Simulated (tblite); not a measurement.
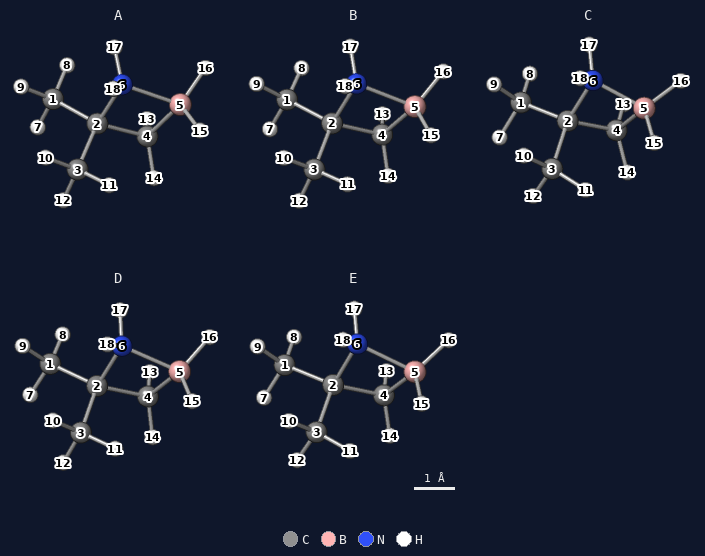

5 geometries from one relaxation of C₄H₁₂BN, in shuffled order. A ball-and-stick model, seen at a tilt.

Method: GFN2-xTB geometry optimisation, gas phase (tblite). 

### Put them in the order of the run, from the start to the converged end.

C, E, D, B, A. They are steps 0, 7, 18, 30, 65, at +19.9 kcal/mol, +2.92 kcal/mol, +1.32 kcal/mol, +0.37 kcal/mol relative to the last. Over 65 geometry steps the energy falls by 19.9 kcal/mol. The largest move after the best rigid fit is that of H15, 0.51 Å. By element the largest moves are H 0.51 Å, B 0.25 Å, N 0.16 Å, C 0.16 Å. Some distances before and after: B5–N6 1.515 → 1.661 Å, C3–H12 1.129 → 1.087 Å, C2–N6 1.456 → 1.491 Å, C1–H7 1.121 → 1.087 Å. Bond angles that change, for instance: B5–C4–H14 109.7° → 119.0°, H13–C4–H14 116.7° → 107.5°, N6–B5–H15 116.0° → 108.6°.

The GFN2-xTB geometry optimisation behind this (18 atoms in its input) took 0.54 s (wall time) on one thread of Arm Neoverse N1, with a peak memory of 0.18 GiB. The host was shared, so the time is rough.
